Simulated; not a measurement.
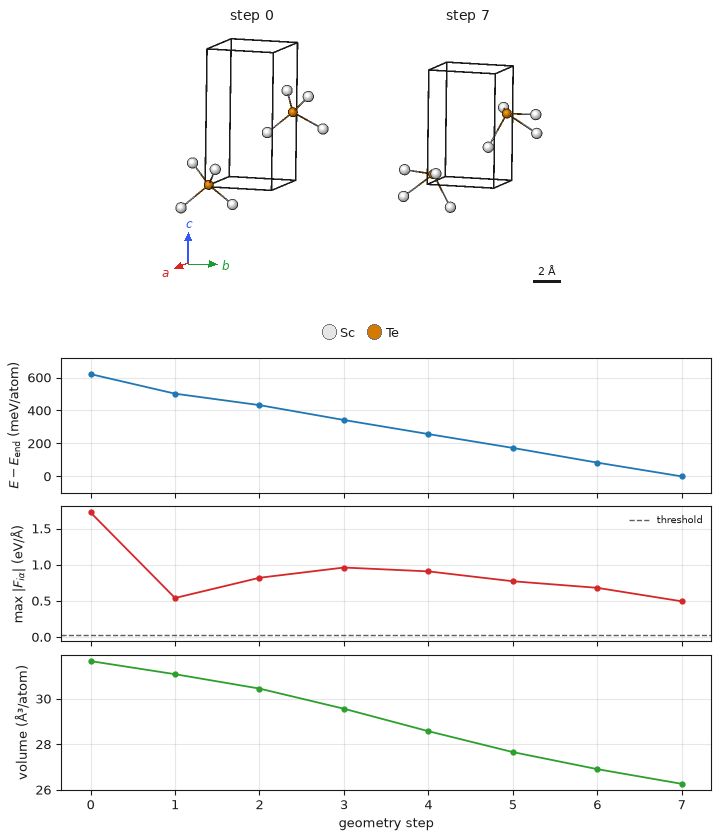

First and last geometry of a relaxation of a crystal of Sc₄Te (a generated structure, set up in P1) (coarse preliminary run), with the history of the run. The picture is a ball-and-stick view of the cell of the calculation, seen slightly off an axis.

Level of theory: DFT PBE, scalar-relativistic, plane waves, PAW. (plane-wave cutoff 420 eV; k-point mesh 4 × 4 × 2; occupations gaussian; smearing width 0.2 eV; no spin polarisation; cell and atoms relaxed; force threshold 0.025 eV/Å; at most 60 steps)

Q: Did the run converge, and what did it change?

A: The run was cut off at its time limit before the relaxation converged, so the last structure is only a point on the way. The energy falls by 621 meV per atom in 7 geometry steps. The largest force component goes from 1.7 to 0.49 eV/Å. The pressure goes from 0.72 to −0.02 GPa. The largest move relative to the cell is that of a Te atom, 0.85 Å roughly along [1 −1 3]. By element the largest moves are Te 0.85 Å, Sc 0.81 Å. The drawn cell changes as follows: a 5.462 → 5.340 Å (−2.2 %), b 5.464 → 5.662 Å (+3.6 %), c 10.621 → 8.856 Å (−16.6 %), α 89.9° → 88.6°, β 92.3° → 88.5°, γ 88.3° → 78.9°; the volume changes by −17.0 %. Among the contacts that change: Sc–Te 4.708 → 3.045 Å, Sc–Te 4.504 → 3.098 Å, Sc–Te 4.210 → 2.824 Å, Sc–Te 4.173 → 2.940 Å. New bonds form: Sc–Te (3.83 → 2.83 Å), Sc–Te (4.07 → 3.09 Å), Sc–Te (4.10 → 2.93 Å), Sc–Te (4.17 → 2.94 Å). Bond angles that change, for instance: Sc–Te–Sc 99.3° → 68.6°, Sc–Te–Sc 114.6° → 84.1°, Sc–Te–Sc 98.4° → 68.3°. The space group stays P1 (No. 1). Cost: 6 min on 1 thread of Arm Neoverse V2, with other jobs on the host, peak memory 0.66 GiB.
